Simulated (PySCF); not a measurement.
## Run report: SnO, geometry relaxation

- system: SnO (tin(ii) oxide), SMILES [O]=[Sn]
- method: HF/3-21G, RHF (PySCF 2.14.0)

The geometry comes from this level: GFN2-xTB symmetrised. Figures and captions count atoms from 1; the log counts them from 0 in places.

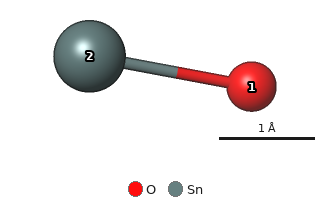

*The starting structure (ball-and-stick view, seen at a tilt; atoms are numbered from 1 in the order of the input). Sticks mark near contacts.*

Bond lengths as drawn: O–Sn 1.80 Å.

Results in brief:

| quantity | value |
| --- | --- |
| outcome | converged |
| total energy | −6070.689243 hartree |
| basis functions | 40 |
| HOMO | −9.83 eV |
| LUMO | 0.91 eV |
| zero-point energy | 0.002263 hartree |
| dipole moment | 3.76 D |
| wavenumbers, lowest and highest | 993 cm⁻¹ |
| hardware | 1 thread of Intel Xeon (Granite Rapids), 64 GiB of memory available, shared host |
| wall time | 7.5 s |
| peak memory | 0.13 GiB |

Remarks:

The record of the run, not the program, notes: no relativistic term for heavy atoms.

The input (job.py):
```python
import numpy
from pyscf import gto, scf, symm
from pyscf.hessian import thermo
from pyscf.geomopt.geometric_solver import kernel as optimise

molecule = gto.Mole()
molecule.atom = 'O 0.000000 0.000000 -0.901790; Sn 0.000000 0.000000 0.901790'
molecule.verbose = 3
molecule.spin = 0
molecule.basis = '3-21g'
molecule.max_memory = 1860
molecule.build()

mf = scf.RHF(molecule)
mf.conv_tol = 1e-10
converged, mol_eq = optimise(mf, maxsteps=80)
print('converged:', converged)
print(mol_eq.tostring())

mf.reset(mol_eq)
molecule = mol_eq
mf.kernel()
e_final = mf.e_tot
print('E = %.10f Eh' % e_final)
hess = mf.Hessian().kernel()
modes = thermo.harmonic_analysis(molecule, hess)
print('frequencies (1/cm)', numpy.round(modes['freq_wavenumber'], 1))
symm.geom.TOLERANCE = 1e-3  # for the symmetry number
th = thermo.thermo(mf, modes['freq_au'], 298.15, 101325)
thermo.dump_thermo(molecule, th)
```

Launch command:
```bash
OMP_NUM_THREADS=1 python job.py
```

Log:
```
#|     Arguments passed to driver run_optimizer():      |#
customengine              <pyscf.geomopt.geometric_solver.PySCFEngine object>
maxiter                   80
----------------------------------------------------------
Custom engine selected.
Bonds will be generated from interatomic distances less than 1.20 times sum of covalent radii
6 internal coordinates being used (instead of 6 Cartesians)
Internal coordinate system (atoms numbered from 1):
Distance 1-2
Translation-X 1-2
Translation-Y 1-2
Translation-Z 1-2
Rotation-A 1-2
Rotation-B 1-2
Rotation-C 1-2
<class 'geometric.internal.Distance'> : 1
<class 'geometric.internal.TranslationX'> : 1
<class 'geometric.internal.TranslationY'> : 1
<class 'geometric.internal.TranslationZ'> : 1
<class 'geometric.internal.RotationA'> : 1
<class 'geometric.internal.RotationB'> : 1
<class 'geometric.internal.RotationC'> : 1
> ===== Optimization Info: ====
> Job type: Energy minimization
> Maximum number of optimization cycles: 80
> Initial / maximum trust radius (Angstrom): 0.100 / 0.300
> Convergence Criteria:
> Will converge when all 5 criteria are reached:
>  |Delta-E| < 1.00e-06
>  RMS-Grad  < 3.00e-04
>  Max-Grad  < 4.50e-04
>  RMS-Disp  < 1.20e-03
>  Max-Disp  < 1.80e-03
> === End Optimization Info ===

Geometry optimization cycle 1
Cartesian coordinates (Angstrom)
 Atom        New coordinates             dX        dY        dZ
   O   0.000000   0.000000  -0.901790    0.000000  0.000000  0.000000
  Sn   0.000000   0.000000   0.901790    0.000000  0.000000  0.000000

WARN: Mole.unit (angstrom) is changed to Bohr

converged SCF energy = -6070.68915352272
--------------- RHF_Scanner gradients ---------------
         x                y                z
0 O     0.0000000000    -0.0000000000     0.0098547433
1 Sn    -0.0000000000     0.0000000000    -0.0098547433
----------------------------------------------
cycle 1: E = -6070.68915352  dE = -6070.69  norm(grad) = 0.0139367
Step    0 : Gradient = 9.855e-03/9.855e-03 (rms/max) Energy = -6070.6891535227
Hessian Eigenvalues: 5.00000e-02 5.00000e-02 5.00000e-02 ... 5.00000e-02 5.00000e-02 2.58366e-01

Geometry optimization cycle 2
Cartesian coordinates (Angstrom)
 Atom        New coordinates             dX        dY        dZ
   O  -0.000000   0.000000  -0.911882   -0.000000  0.000000 -0.010092
  Sn   0.000000  -0.000000   0.911882    0.000000 -0.000000  0.010092
converged SCF energy = -6070.68914072557
--------------- RHF_Scanner gradients ---------------
         x                y                z
0 O     0.0000000000    -0.0000000000    -0.0101894165
1 Sn    -0.0000000000     0.0000000000     0.0101894165
----------------------------------------------
cycle 2: E = -6070.68914073  dE = 1.27971e-05  norm(grad) = 0.01441
Step    1 : Displace = 1.009e-02/1.009e-02 (rms/max) Trust = 1.000e-01 (=) Grad = 1.019e-02/1.019e-02 (rms/max) E (change) = -6070.6891407256 (+1.280e-05) Quality = -0.068
Hessian Eigenvalues: 5.00000e-02 5.00000e-02 5.00000e-02 ... 5.00000e-02 5.00000e-02 5.25507e-01

Geometry optimization cycle 3
Cartesian coordinates (Angstrom)
 Atom        New coordinates             dX        dY        dZ
   O  -0.000000   0.000000  -0.906752   -0.000000  0.000000  0.005130
  Sn   0.000000  -0.000000   0.906752    0.000000 -0.000000 -0.005130
converged SCF energy = -6070.68924278151
--------------- RHF_Scanner gradients ---------------
         x                y                z
0 O    -0.0000000000     0.0000000000    -0.0002522493
1 Sn     0.0000000000    -0.0000000000     0.0002522493
----------------------------------------------
cycle 3: E = -6070.68924278  dE = -0.000102056  norm(grad) = 0.000356734
Step    2 : Displace = 5.130e-03/5.130e-03 (rms/max) Trust = 5.046e-03 (-) Grad = 2.522e-04/2.522e-04 (rms/max) E (change) = -6070.6892427815 (-1.021e-04) Quality = 1.033
Hessian Eigenvalues: 5.00000e-02 5.00000e-02 5.00000e-02 ... 5.00000e-02 5.00000e-02 5.12498e-01

Geometry optimization cycle 4
Cartesian coordinates (Angstrom)
 Atom        New coordinates             dX        dY        dZ
   O  -0.000000   0.000000  -0.906622    0.000000 -0.000000  0.000130
  Sn   0.000000  -0.000000   0.906622   -0.000000  0.000000 -0.000130
converged SCF energy = -6070.68924284195
--------------- RHF_Scanner gradients ---------------
         x                y                z
0 O    -0.0000000000    -0.0000000000     0.0000068526
1 Sn     0.0000000000     0.0000000000    -0.0000068526
----------------------------------------------
cycle 4: E = -6070.68924284  dE = -6.04368e-08  norm(grad) = 9.69098e-06
```

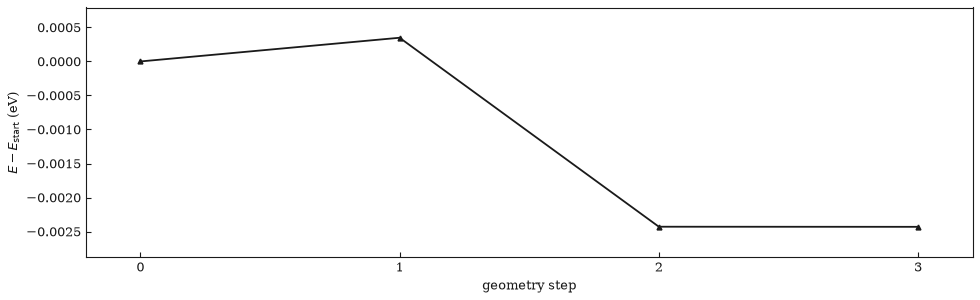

*Progress of the relaxation, step by step (steps are counted from 0).*

The energy falls by 0.002 eV in 3 geometry steps. The largest force component goes from 0.51 to 0.00035 eV/Å. The largest moves after the best rigid fit, 0.005 Å, are those of O1 and Sn2. Largest moves by element: O 0.005 Å, Sn 0.005 Å. Among the contacts that change: O1–Sn2 1.804 → 1.813 Å. (Atoms are counted from 1 in the order of the input.)

```
Step    3 : Displace = 1.302e-04/1.302e-04 (rms/max) Trust = 7.136e-03 (+) Grad = 6.853e-06/6.853e-06 (rms/max) E (change) = -6070.6892428419 (-6.044e-08) Quality = 0.974
Hessian Eigenvalues: 5.00000e-02 5.00000e-02 5.00000e-02 ... 5.00000e-02 5.00000e-02 5.12498e-01
Converged! =D

converged: True
O          -0.00000000        0.00000000       -0.90662156
Sn          0.00000000       -0.00000000        0.90662156
converged SCF energy = -6070.68924284195
E = -6070.6892428419 Eh
frequencies (1/cm) [993.3]
temperature 298.1500 [K]
pressure 101325.00 [Pa]
Rotational constants [GHz] inf 10.90239 10.90239
Symmetry number 1
Zero-point energy (ZPE) 0.00226 [Eh]   5941.400 [J/mol]
                           tot       elec      trans        rot        vib
Entropy [J/mol/K]       231.370      0.000    169.896     61.072      0.402
Cv [J/mol/K]             22.395      0.000     12.472      8.314      1.609
Cp [J/mol/K]             30.710      0.000     20.786      8.314      1.609
Internal energy [J/mol]                      3718.434   2478.956   6040.656
Internal energy [Eh]   -6070.68458  -6070.68924
Enthalpy [J/mol]                             6197.391   2478.956   6040.656
Enthalpy [Eh]          -6070.68364
Gibbs free energy [J/mol]                  -44457.094 -15729.787   5920.780
Gibbs free energy [Eh] -6070.70991
```

Trajectory as extended XYZ (Å, eV, eV/Å), 4 frames, from step=0 to step=3:
```
2
Properties=species:S:1:pos:R:3:forces:R:3 step=0 energy=-165191.86734
O     0.0000    0.0000   -0.9018    0.0000   0.0000  -0.5068
Sn    0.0000    0.0000    0.9018    0.0000   0.0000   0.5068
2
Properties=species:S:1:pos:R:3:forces:R:3 step=1 energy=-165191.86699
O     0.0000    0.0000   -0.9119    0.0000   0.0000   0.5240
Sn    0.0000    0.0000    0.9119    0.0000   0.0000  -0.5240
2
Properties=species:S:1:pos:R:3:forces:R:3 step=2 energy=-165191.86976
O     0.0000    0.0000   -0.9068    0.0000   0.0000   0.0130
Sn    0.0000    0.0000    0.9068    0.0000   0.0000  -0.0130
2
Properties=species:S:1:pos:R:3:forces:R:3 step=3 energy=-165191.86977
O     0.0000    0.0000   -0.9066    0.0000   0.0000  -0.0004
Sn    0.0000    0.0000    0.9066    0.0000   0.0000   0.0004
```

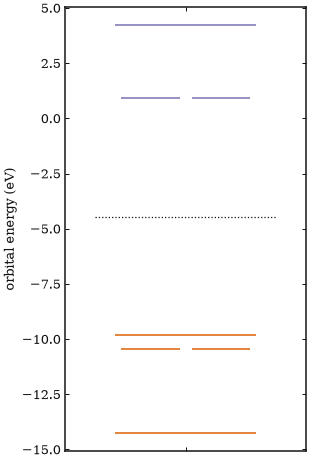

*Orbital energies near the frontier; the dotted line parts filled from empty levels, and levels within 0.02 eV of each other stand side by side.*

Highest filled −9.83 eV, lowest empty 0.91 eV, 10.74 eV apart.
